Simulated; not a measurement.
# Zr3SnO8: the cell at several levels of theory, part 2 of 3

The system is Zr3SnO8, cubic fluorite host, a generated structure that needn't be the ground state.

Plane waves. Earlier steps stand in the parts before.

## Step 3: Relaxing with r2SCAN

It starts from the cell of step 2.

input.yaml

```yaml
crystal:
  lattice:
    - [3.6509471336, -5.1249426588, 0.0]
    - [3.6509471336, 5.1249426588, 0.0]
    - [0.0, 0.0, 3.5966855136]
  atoms:
    - { symbol: Zr, position: [0.0, 0.5, 0.0] }
    - { symbol: O, position: [0.3750070695, 0.1256076265, 0.5] }
    - { symbol: O, position: [0.1256076265, 0.3750070695, 0.5] }
    - { symbol: Sn, position: [0.5, 0.5, 0.5] }
    - { symbol: O, position: [0.8738079392, 0.1261920608, 0.0] }
    - { symbol: O, position: [0.6246287164, 0.3753712836, 0.0] }
    - { symbol: Zr, position: [0.0, 0.0, 0.5] }
    - { symbol: O, position: [0.3753712836, 0.6246287164, 0.0] }
    - { symbol: O, position: [0.1261920608, 0.8738079392, 0.0] }
    - { symbol: Zr, position: [0.5, 0.0, 0.0] }
    - { symbol: O, position: [0.8743923735, 0.6249929305, 0.5] }
    - { symbol: O, position: [0.6249929305, 0.8743923735, 0.5] }
kpoints:
  mp_grid: { grid: [4, 4, 6] }
hamiltonian:
  xc: r2scan
scf:
  occupations: { method: fermi_dirac, width: 0.02 }
relax:
  f_tol: 0.005
  cell: {}
output:
  write_density: true
  write_potential: true
  elf: true
  volumetric_format: npy
```

Log:

```text
Engine: dft, x86_64-unknown-linux-gnu
Pseudopotentials: kind: paw
Pseudopotential: Zr, paw, valence charge 12, recommended cutoff 500 eV (meta_gga), Zr.paw
Pseudopotential: O, paw, valence charge 6, recommended cutoff 500 eV (meta_gga), O.paw
Pseudopotential: Sn, paw, valence charge 14, recommended cutoff 500 eV (meta_gga), Sn.paw
Functional definition: r2SCAN
  parameter k0 = 0.174
  parameter k1 = 0.065
  parameter a1 = 4.9479
  exchange = r2scan_x(k0 = k0, k1 = k1, a1 = a1)
  correlation = r2scan_c
Crystal: 12 atoms, lattice volume = 134.594 Å³
Basis set: ecut = 500 eV, 3443 PW (Γ), exchange–correlation on 192×192×108 points (64 copies of the dense FFT grid, shifted against one another)
Bands: 61, of which v1, the nominal top of the filled ones, is band 49 counted from 1 (48 counted from 0)
Symmetry: 8 space group operations
Space group: Cmmm (ITA 65), of the structure as read, at distance tolerance 5.1e-5 Å
k-points: 28 of 96
Non-local potential: Zr, projectors of the file, l = 0: 3, l = 1: 2, l = 2: 2, l = 3: 2
Non-local potential: O, projectors of the file, l = 0: 2, l = 1: 2, l = 2: 1
Non-local potential: Sn, projectors of the file, l = 0: 2, l = 1: 2, l = 2: 2, l = 3: 2
PAW form: soft (Blöchl's): semilocal exchange-correlation on the pseudo side does not see the compensation charge
PAW frozen core: Zr, regenerated for the run's functional (the file was generated under x = pbe(κ = 0.804, μ = 0.2195149727645171), c = pbe(β = 0.06672455060314922))
PAW frozen core: O, regenerated for the run's functional (the file was generated under x = pbe(κ = 0.804, μ = 0.2195149727645171), c = pbe(β = 0.06672455060314922))
PAW frozen core: Sn, regenerated for the run's functional (the file was generated under x = pbe(κ = 0.804, μ = 0.2195149727645171), c = pbe(β = 0.06672455060314922))
PAW one-centre angular grid: Zr, 590 points (default); XC on 160 Gauss nodes
PAW one-centre angular grid: O, 302 points (default); XC on 160 Gauss nodes
PAW one-centre angular grid: Sn, 590 points (default); XC on 249 of its mesh's 2787 points in the sphere
Initial density: superposition of atomic densities (neutral atoms: chi_scale 0, normalization atom), corrected by the library's trained network
Initial wavefunctions: pseudopotential atomic-orbital guess
Functional: x = r2scan, c = r2scan; τ floored in thin density (d = 2e-4 eV/Å³)
SCF iter   1: F=—  HF=-23189.101188 eV  |F-HF|=—  |Δ(HF+E_count)|=         —  Δρ=1.65e-2  dr2=4.48e-1  dr2_τ=6.88e-1  ethr=1.77e-3  ⟨swp⟩=6.0  Hψ=6138  notcnv=0
preconditioner: auto → Resta (q_TF=auto, 2.588 Å⁻¹)  ε∞=3.9  [insulator: Δε(μ)=2.888 eV  Ē_g=17.926 eV  σ=0.020 eV  W_gap=1.00  n_scr=36 (ndim 8)  ℏωp=30.7 eV  f_vac=0.030  D(μ)=0.00/eV (n_scr^D=0)  ε∞_Penn≈3.9]
SCF iter   2: F=—  HF=-23189.335304 eV  |F-HF|=—  |Δ(HF+E_count)|=   2.34e-1  Δρ=7.06e-3  dr2=3.51e-2  dr2_τ=1.37e-2  ethr=4.57e-4  ⟨swp⟩=2.1  Hψ=3006  notcnv=0  defer=168
SCF iter   3: F=—  HF=-23189.333608 eV  |F-HF|=—  |Δ(HF+E_count)|=   1.70e-3  Δρ=2.96e-3  dr2=5.99e-3  dr2_τ=7.05e-4  ethr=3.58e-5  ⟨swp⟩=2.1  Hψ=2946  notcnv=0  defer=168
SCF iter   4: F=—  HF=-23189.333615 eV  |F-HF|=—  |Δ(HF+E_count)|=   6.92e-6  Δρ=5.55e-4  dr2=2.66e-4  dr2_τ=5.58e-5  ethr=6.11e-6  ⟨swp⟩=2.4  Hψ=2950  notcnv=0  defer=168
SCF iter   5: F=—  HF=-23189.333390 eV  |F-HF|=—  |Δ(HF+E_count)|=   2.25e-4  Δρ=2.55e-4  dr2=6.80e-5  dr2_τ=1.34e-5  ethr=2.72e-7  ⟨swp⟩=2.0  Hψ=2638  notcnv=0  defer=168
SCF iter   6: F=—  HF=-23189.333678 eV  |F-HF|=—  |Δ(HF+E_count)|=   2.88e-4  Δρ=4.97e-5  dr2=1.96e-6  dr2_τ=2.86e-7  ethr=6.94e-8  ⟨swp⟩=2.0  Hψ=2489  notcnv=0  defer=168
SCF iter   7: F=—  HF=-23189.333679 eV  |F-HF|=—  |Δ(HF+E_count)|=   1.16e-6  Δρ=2.38e-5  dr2=6.35e-7  dr2_τ=8.74e-8  ethr=2.00e-9  ⟨swp⟩=2.0  Hψ=2563  notcnv=0  defer=168
SCF iter   8: F=-23189.333679 eV  HF=-23189.333679 eV  |F-HF|=2.00e-8  |Δ(HF+E_count)|=   1.05e-7  Δρ=6.04e-6  dr2=5.40e-8  dr2_τ=4.45e-9  ethr=1.02e-10  ⟨swp⟩=7.5  Hψ=13008  notcnv=0
SCF 1 converged in 8 iterations: F = -23189.333679 eV  dr2 = 5.40e-8
relax step   1: F+E_penalty+E_count = -23189.33367880 eV  Δ(F+E_penalty+E_count) = +0.000e0 eV  max|allowed force component| = 1.941e-1 eV/Å  Δτ_max = 0.0000 Å  P = -5.199 GPa  Ω = 134.594 Å³  (8 SCF iters, dr2 threshold 1.00e-7 eV, accepted)
Crystal: 12 atoms, lattice volume = 130.979 Å³
Basis set: ecut = 500 eV, 3347 PW (Γ), exchange–correlation on 192×192×108 points (64 copies of the dense FFT grid, shifted against one another)
Initial density: handed on by an earlier stage of this run
Initial wavefunctions: those handed on with the density
iter 1 solved again at ethr=2.04e-5 eV; its pass at ethr=3.10e-3 eV (dr2=2.00e-2 eV) is discarded
SCF iter   1: F=—  HF=-23189.333833 eV  |F-HF|=—  |Δ(HF+E_count)|=         —  Δρ=4.16e-3  dr2=1.95e-2  dr2_τ=9.45e-2  ethr=2.04e-5  ⟨swp⟩=3.2  Hψ=8808  notcnv=0
preconditioner: auto → Resta (q_TF=auto, 2.600 Å⁻¹)  ε∞=4.0  [insulator: Δε(μ)=2.796 eV  Ē_g=17.937 eV  σ=0.020 eV  W_gap=1.00  n_scr=36 (ndim 8)  ℏωp=31.1 eV  f_vac=0.024  D(μ)=0.00/eV (n_scr^D=0)  ε∞_Penn≈4.0]
SCF iter   2: F=—  HF=-23189.389203 eV  |F-HF|=—  |Δ(HF+E_count)|=   5.54e-2  Δρ=1.61e-3  dr2=3.99e-3  dr2_τ=3.20e-4  ethr=1.99e-5  ⟨swp⟩=2.1  Hψ=3420  notcnv=0
SCF iter   3: F=—  HF=-23189.388940 eV  |F-HF|=—  |Δ(HF+E_count)|=   2.62e-4  Δρ=5.57e-4  dr2=4.32e-4  dr2_τ=3.88e-5  ethr=4.07e-6  ⟨swp⟩=2.0  Hψ=2672  notcnv=0
SCF iter   4: F=—  HF=-23189.388931 eV  |F-HF|=—  |Δ(HF+E_count)|=   9.48e-6  Δρ=1.65e-4  dr2=4.48e-5  dr2_τ=2.74e-6  ethr=4.41e-7  ⟨swp⟩=2.8  Hψ=3092  notcnv=0
SCF iter   5: F=—  HF=-23189.388934 eV  |F-HF|=—  |Δ(HF+E_count)|=   2.62e-6  Δρ=1.30e-4  dr2=1.81e-5  dr2_τ=2.40e-6  ethr=4.57e-8  ⟨swp⟩=2.0  Hψ=2592  notcnv=0
SCF iter   6: F=—  HF=-23189.388930 eV  |F-HF|=—  |Δ(HF+E_count)|=   3.55e-6  Δρ=3.35e-5  dr2=1.28e-6  dr2_τ=1.18e-7  ethr=1.85e-8  ⟨swp⟩=2.0  Hψ=2527  notcnv=0
SCF iter   7: F=-23189.388930 eV  HF=-23189.388930 eV  |F-HF|=7.75e-9  |Δ(HF+E_count)|=   1.22e-8  Δρ=1.11e-5  dr2=9.72e-8  dr2_τ=1.61e-8  ethr=1.22e-9  ⟨swp⟩=9.4  Hψ=12711  notcnv=0
SCF 2 converged in 7 iterations: F = -23189.388930 eV  dr2 = 9.72e-8
relax step   2: F+E_penalty+E_count = -23189.38892997 eV  Δ(F+E_penalty+E_count) = -5.525e-2 eV  max|allowed force component| = 4.338e-2 eV/Å  Δτ_max = 0.0121 Å  P = +1.195 GPa  Ω = 130.979 Å³  energy of the carried Pulay correction = +2.784e-3 eV  (7 SCF iters, dr2 threshold 1.20e-6 eV, accepted)
Crystal: 12 atoms, lattice volume = 131.627 Å³
Basis set: ecut = 500 eV, 3371 PW (Γ), exchange–correlation on 192×192×108 points (64 copies of the dense FFT grid, shifted against one another)
iter 1 solved again at ethr=8.60e-7 eV; its pass at ethr=3.10e-3 eV (dr2=8.43e-4 eV) is discarded
SCF iter   1: F=—  HF=-23189.389053 eV  |F-HF|=—  |Δ(HF+E_count)|=         —  Δρ=7.62e-4  dr2=7.97e-4  dr2_τ=3.09e-3  ethr=8.60e-7  ⟨swp⟩=2.1  Hψ=8759  notcnv=0
preconditioner: auto → Resta (q_TF=auto, 2.597 Å⁻¹)  ε∞=4.0  [insulator: Δε(μ)=2.743 eV  Ē_g=17.879 eV  σ=0.020 eV  W_gap=1.00  n_scr=36 (ndim 8)  ℏωp=31.0 eV  f_vac=0.029  D(μ)=0.00/eV (n_scr^D=0)  ε∞_Penn≈4.0]
SCF iter   2: F=—  HF=-23189.391009 eV  |F-HF|=—  |Δ(HF+E_count)|=   1.96e-3  Δρ=3.02e-4  dr2=1.70e-4  dr2_τ=1.11e-5  ethr=8.13e-7  ⟨swp⟩=2.0  Hψ=2777  notcnv=0
SCF iter   3: F=—  HF=-23189.390983 eV  |F-HF|=—  |Δ(HF+E_count)|=   2.58e-5  Δρ=1.02e-4  dr2=1.65e-5  dr2_τ=1.95e-6  ethr=1.73e-7  ⟨swp⟩=2.0  Hψ=2360  notcnv=0
SCF iter   4: F=—  HF=-23189.390984 eV  |F-HF|=—  |Δ(HF+E_count)|=   3.65e-7  Δρ=5.79e-5  dr2=3.99e-6  dr2_τ=5.97e-7  ethr=1.68e-8  ⟨swp⟩=2.0  Hψ=2421  notcnv=0
SCF iter   5: F=-23189.390983 eV  HF=-23189.390983 eV  |F-HF|=2.19e-8  |Δ(HF+E_count)|=   4.39e-7  Δρ=1.89e-5  dr2=4.76e-7  dr2_τ=4.68e-8  ethr=1.22e-9  ⟨swp⟩=9.8  Hψ=13300  notcnv=0
SCF 3 converged in 5 iterations: F = -23189.390983 eV  dr2 = 4.76e-7
relax step   3: F+E_penalty+E_count = -23189.39098306 eV  Δ(F+E_penalty+E_count) = -2.053e-3 eV  max|allowed force component| = 1.275e-2 eV/Å  Δτ_max = 0.0018 Å  P = -0.036 GPa  Ω = 131.627 Å³  energy of the carried Pulay correction = +2.279e-3 eV  (5 SCF iters, dr2 threshold 1.20e-6 eV, accepted)
[... 8 lines left out ...]
relax step   4: F+E_penalty+E_count = -23189.39102727 eV  Δ(F+E_penalty+E_count) = -4.421e-5 eV  max|allowed force component| = 7.316e-3 eV/Å  Δτ_max = 0.0004 Å  P = -0.014 GPa  Ω = 131.614 Å³  energy of the carried Pulay correction = +2.290e-3 eV  (4 SCF iters, dr2 threshold 3.69e-8 eV, accepted)
[... 8 lines left out ...]
relax step   5: F+E_penalty+E_count = -23189.39107687 eV  Δ(F+E_penalty+E_count) = -4.960e-5 eV  max|allowed force component| = 1.157e-3 eV/Å  Δτ_max = 0.0003 Å  P = +0.001 GPa  Ω = 131.604 Å³  energy of the carried Pulay correction = +2.297e-3 eV  (4 SCF iters, dr2 threshold 4.33e-8 eV, accepted)
Initial wavefunctions: pseudopotential atomic-orbital guess (no wavefunctions were taken with the density)
iter 1 solved again at ethr=9.82e-8 eV; its pass at ethr=3.10e-3 eV (dr2=9.62e-5 eV) is discarded
SCF iter   1: F=—  HF=-23189.388386 eV  |F-HF|=—  |Δ(HF+E_count)|=         —  Δρ=8.86e-5  dr2=1.04e-6  dr2_τ=6.54e-6  ethr=9.82e-8  ⟨swp⟩=3.7  Hψ=11095  notcnv=0
SCF iter   2: F=—  HF=-23189.388675 eV  |F-HF|=—  |Δ(HF+E_count)|=   2.89e-4  Δρ=4.60e-5  dr2=3.08e-7  dr2_τ=3.68e-7  ethr=1.06e-9  ⟨swp⟩=2.1  Hψ=3005  notcnv=0
SCF iter   3: F=—  HF=-23189.388675 eV  |F-HF|=—  |Δ(HF+E_count)|=   4.82e-7  Δρ=1.02e-5  dr2=8.62e-8  dr2_τ=2.24e-8  ethr=3.14e-10  ⟨swp⟩=2.0  Hψ=2600  notcnv=0
SCF iter   4: F=—  HF=-23189.388675 eV  |F-HF|=—  |Δ(HF+E_count)|=   1.63e-8  Δρ=1.64e-6  dr2=2.61e-9  dr2_τ=5.56e-10  ethr=8.80e-11  ⟨swp⟩=2.0  Hψ=2444  notcnv=0
SCF iter   5: F=—  HF=-23189.388675 eV  |F-HF|=—  |Δ(HF+E_count)|=  4.91e-10  Δρ=3.88e-7  dr2=1.22e-10  dr2_τ=2.94e-11  ethr=2.66e-12  ⟨swp⟩=2.0  Hψ=2574  notcnv=0
SCF iter   6: F=-23189.388675 eV  HF=-23189.388675 eV  |F-HF|=3.64e-11  |Δ(HF+E_count)|=  4.37e-11  Δρ=2.16e-7  dr2=4.78e-11  dr2_τ=1.09e-11  ethr=1.00e-12  ⟨swp⟩=6.7  Hψ=8270  notcnv=0
SCF 6 converged in 6 iterations: F = -23189.388675 eV  dr2 = 4.78e-11
relax step   6: F+E_penalty+E_count = -23189.38867540 eV  Δ(F+E_penalty+E_count) = +2.401e-3 eV  max|allowed force component| = 1.149e-3 eV/Å  Δτ_max = 0.0000 Å  P = +0.013 GPa  Ω = 131.604 Å³  stress off target by 2.63e-2 GPa  SCF on the basis re-selected at this cell (its energy is not comparable with the rows above)  (6 SCF iters)
basis re-selected at this cell: Δ(F+E_penalty+E_count) = +2.401e-3 eV, ΔP = +0.013 GPa vs the last step (what re-selecting the basis moved, of the pressure what is left beyond the Pulay correction that the steps carried, after the strain that the cell walked since its last selection, with what the two solves' SCF thresholds leave and, on support functions, any second-order correction that the steps lacked; it is no measure of the basis error at this ecutwfc). This SCF's stress stands 2.63e-2 GPa from its target on what of the cell is left free (relax.cell.stress_tol is 5.00e-2 GPa) and its largest allowed force component is 1.15e-3 eV/Å (relax.f_tol is 5.00e-3 eV/Å): within both
SCF converged after 6 iterations
Free energy (F): -23189.388675 eV
Harris-Foulkes:  -23189.388675 eV  (|F-HF|=3.64e-11)
Internal energy: -23189.388675 eV  (E = F + TS)
E sigma→0 (E₀):  -23189.388675 eV
Fermi energy:    13.081042 eV
--- Per-component energies (eV) ---
  E_band       = -269.226897
  E_kinetic    = 2612.675229
  E_local      = -4639.994294  (includes V_loc(G=0)·N_el)
  E_nonlocal   = 573.553353
  E_hartree    = 1797.702363
  E_xc         = -1435.651444
  E_vxc        = -1591.217694  (∫ρ·V_xc dr)
  E_paw        = -14361.220940  (= ΣΔE_a)
  E_vpaw       = -916.455039  (= ΣTr[D̂ρ^β])
  E_aug_tail   = 0.008329  (compensation charges beyond the density's cutoff)
  E_vtau       = 96.798389  (kinetic-family band-sum trace: ∫τ·v_τ [+ j·A + Jᵃ·Aᵃ] dr)
  E_ewald      = -7736.446839
  E_core_change = -0.014432  (= ΣΔE_core)
  E_smearing   = -0.000000  (= −TS)
  E_closure    = 0.000000  (closes the sum)
  Σ components = -23189.388675   (vs F -23189.388675, Δ=0.00e0)
--- Forces (eV/Å), atoms counted from 1 ---
  atom   1  Zr     0.00000000     0.00000000     0.00000000
  atom   2  O     -0.00094997    -0.00000911     0.00000000
  atom   3  O     -0.00094997     0.00000911     0.00000000
  atom   4  Sn    -0.00000000     0.00000000     0.00000000
  atom   5  O      0.00000000     0.00113134     0.00000000
  atom   6  O      0.00000000     0.00114931     0.00000000
  atom   7  Zr    -0.00000000     0.00000000     0.00000000
  atom   8  O      0.00000000    -0.00114931     0.00000000
  atom   9  O      0.00000000    -0.00113134     0.00000000
  atom  10  Zr     0.00000000    -0.00000000     0.00000000
  atom  11  O      0.00094997    -0.00000911     0.00000000
  atom  12  O      0.00094997     0.00000911     0.00000000
  max |Σ_I F_I| component: 2.17e-19 eV/Å
--- Stress (GPa, compression-positive) ---
        0.003123       0.000000       0.000000
        0.000000       0.010460       0.000000
        0.000000       0.000000       0.026310
  P = ⅓ Tr σ = 0.0133 GPa (0.133 kbar)
--- Band table (eV; the first three rows and the last of 28) ---
  k-point 0: bands = ["-37.9675", "-37.8396", "-37.8285", "-15.7971", "-15.5492", "-15.4220", "-15.2014", "-15.0959", "-15.0686", "-15.0431", "-15.0389", "-15.0295", "-9.6155", "-9.4892", "-9.2320", "-9.1916", "-9.1491", "-7.9121", "-6.7209", "-6.1214", "-5.9681", "-5.7620", "-5.6370", "-5.4223", "-4.9673", "4.8715", "6.6082", "6.6806", "6.7011", "7.4360", "7.5374", "7.6164", "7.6496", "7.8491", "8.3252", "8.4890", "8.6651", "8.8123", "9.2256", "9.4164", "9.5805", "9.8891", "10.0649", "10.6895", "10.7862", "11.0176", "11.0183", "11.0655", "11.6916", "14.6209", "15.7304", "15.7638", "16.2476", "16.5078", "16.6541", "16.8979", "18.1368", "18.7972", "19.1793", "19.8989", "20.1821"]
  k-point 1: bands = ["-37.9620", "-37.8362", "-37.8241", "-15.7320", "-15.5068", "-15.4063", "-15.3133", "-15.1598", "-15.1585", "-15.0939", "-15.0891", "-15.0488", "-9.5399", "-9.4688", "-9.3336", "-9.1855", "-9.1569", "-7.6859", "-6.5496", "-5.9252", "-5.8815", "-5.8779", "-5.6898", "-5.5300", "-5.0435", "4.8964", "6.5485", "6.8857", "6.9026", "6.9846", "7.1689", "7.4424", "7.7536", "7.8807", "7.9830", "8.4249", "8.6122", "9.3409", "9.4526", "9.7312", "9.8606", "10.0771", "10.3050", "10.3620", "10.5576", "10.6673", "10.8329", "11.1163", "11.5834", "15.0381", "15.9902", "15.9906", "16.3313", "16.4902", "16.6237", "17.2058", "18.2137", "18.8438", "18.9004", "19.4748", "19.6671"]
  k-point 2: bands = ["-37.9511", "-37.8294", "-37.8153", "-15.5742", "-15.5253", "-15.4093", "-15.4040", "-15.3843", "-15.3713", "-15.1597", "-15.1122", "-15.0493", "-9.5142", "-9.4345", "-9.3883", "-9.1725", "-9.1694", "-7.1746", "-6.2116", "-6.1164", "-5.8870", "-5.8867", "-5.7601", "-5.5319", "-4.9843", "4.6271", "6.2124", "6.2595", "7.1350", "7.2782", "7.2954", "7.5490", "7.8010", "7.8346", "8.1968", "8.5141", "8.8816", "9.2084", "9.2167", "9.5344", "9.7332", "9.8506", "10.2513", "10.6381", "10.8961", "10.9176", "11.0019", "11.0803", "11.4223", "15.7069", "16.2025", "16.2392", "16.3906", "16.5978", "16.7931", "17.3606", "18.2648", "18.5966", "18.8905", "18.9387", "19.0425"]
  k-point 27: bands = ["-37.9455", "-37.8260", "-37.8109", "-15.8312", "-15.6488", "-15.6466", "-15.3594", "-15.1797", "-15.1762", "-15.1359", "-15.1212", "-15.0434", "-9.6749", "-9.4632", "-9.3385", "-9.1833", "-9.1590", "-6.5697", "-6.5624", "-6.2066", "-5.7872", "-5.7639", "-5.4929", "-5.4457", "-5.4010", "3.9390", "5.9921", "6.8998", "7.5843", "7.6069", "7.6286", "7.6747", "7.8256", "8.0160", "8.1143", "8.4845", "8.8326", "8.9450", "9.2104", "9.4850", "9.8227", "9.8834", "9.9847", "10.1894", "10.5898", "10.6436", "11.0486", "11.6846", "11.7003", "14.4467", "15.9752", "16.3132", "16.3884", "16.5748", "16.8144", "18.1192", "18.6037", "18.6951", "18.7120", "19.0152", "19.4843"]
--- Relaxed structure (5 steps of the walk, 5 accepted, 1 SCFs on fresh bases) ---
  F+E_penalty+E_count = -23189.38867540 eV   max|allowed force component| = 1.149e-3 eV/Å   (the final SCF, on the basis selected at the relaxed cell)
  cell:  # Å, volume = 131.6043 Å³
    - [3.6184299865778464, -5.08730055696543, 0.0]
    - [3.6184299865778464, 5.08730055696543, 0.0]
    - [0.0, 0.0, 3.5746404863617385]
  atoms:
    - { symbol: Zr, position: [0.0, 0.5, 0.0] }
    - { symbol: O, position: [0.3759260911550349, 0.12738669059876812, 0.5] }
    - { symbol: O, position: [0.12738669059876812, 0.3759260911550349, 0.5] }
    - { symbol: Sn, position: [0.5, 0.5, 0.5] }
    - { symbol: O, position: [0.8738183690161081, 0.1261816309838919, 0.0] }
    - { symbol: O, position: [0.6236087410357096, 0.37639125896429027, 0.0] }
    - { symbol: Zr, position: [-2.402841386290307e-21, 1.784165069335744e-21, 0.5] }
    - { symbol: O, position: [0.37639125896429027, 0.6236087410357096, 0.0] }
    - { symbol: O, position: [0.1261816309838919, 0.8738183690161081, 0.0] }
    - { symbol: Zr, position: [0.5, 0.0, 0.0] }
    - { symbol: O, position: [0.8726133094012318, 0.6240739088449652, 0.5] }
    - { symbol: O, position: [0.6240739088449652, 0.8726133094012318, 0.5] }
```

It took 15 s on 1 × NVIDIA H100 80GB HBM3 with 2 threads of AMD EPYC 7R13 (Zen 3), shared host; peak host memory 1.5 GiB.

Ionic steps:

| step | energy change (meV/atom) | largest force (eV/Å) | pressure (GPa) | volume (Å³/atom) |
| --- | --- | --- | --- | --- |
| 1 | 0.0 | 0.1941 | -5.20 | 11.216 |
| 2 | -4.6 | 0.0434 | 1.19 | 10.915 |
| 3 | -4.8 | 0.0128 | -0.04 | 10.969 |
| 4 | -4.8 | 0.0073 | -0.01 | 10.968 |
| 5 | -4.8 | 0.0012 | 0.00 | 10.967 |
| 6 | -4.6 | 0.0011 | 0.01 | 10.967 |

Step 6 solves the same cell on a plane-wave basis chosen anew, so the energy can jump there without a move.

The table lists every geometry solved, with passes on a fresh basis, whose energies don't compare exactly with the rows above.

|  | before | after | change |
| --- | --- | --- | --- |
| a (Å) | 7.302 | 7.237 | -0.89 % |
| b (Å) | 10.250 | 10.175 | -0.73 % |
| c (Å) | 3.597 | 3.575 | -0.61 % |
| volume (Å³/atom) | 11.216 | 10.967 | -2.22 % |
| shortest distance (Å) | 2.206 | 2.185 | -0.93 % |
| space group | Cmmm | Cmmm | same |

Axes a, b and c in the maps are those of this run's conventional cell (a, b, c = 7.237, 10.175, 3.575 Å).

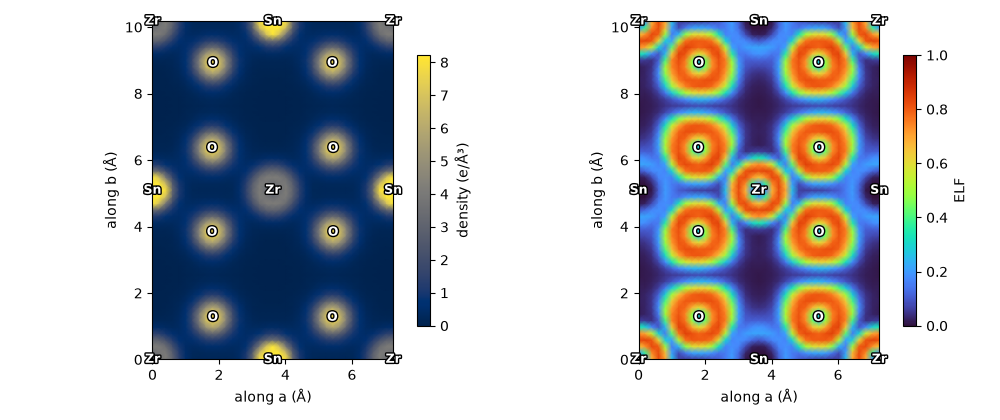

Density (left) and ELF (right) in a lattice plane of the grid's cell (edges 7.24 and 10.17 Å, at 0.500 of the third edge), which holds O and Sn and Zr. Only atoms in the plane are labelled; the density scale stops at 8.22 e/Å³. Both are smooth fields of the valence electrons: close to the nuclei they are not physical.

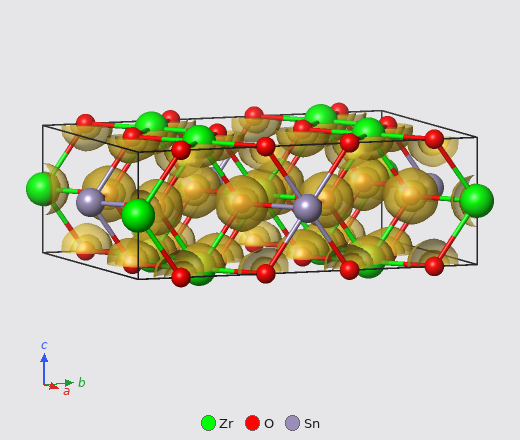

Surface of ELF = 0.78, drawn in one cell.

Maxima of ELF outside the ion cores: 0.84 in the shell around O, 0.6 Å from O.

(Continued in part 3 of 3.)
